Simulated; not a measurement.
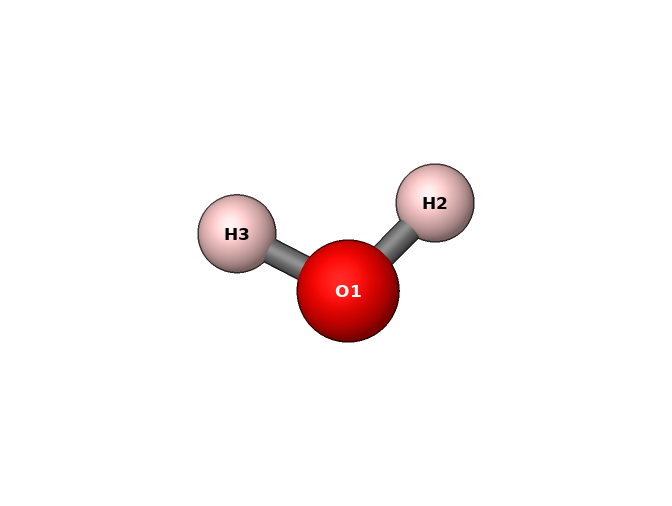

The questions are on Mulliken charges. The geometry was computed by an optimisation with PBE0-D4/def2-TZVP. Level of theory: RKS PBE0-D4/def2-TZVP.

List the Mulliken charges.

```
atom  value (e)
  O1      −0.65
  H2       0.32
  H3       0.32
```

Mulliken values depend strongly on the basis set and can even reverse the polarity of a bond.

The PBE0-D4/def2-TZVP relaxation behind this (3 atoms in its input) needed 0.55 s of wall time on 8 threads of Arm Neoverse V1. The host was shared, so the time is rough. The program was a development build.
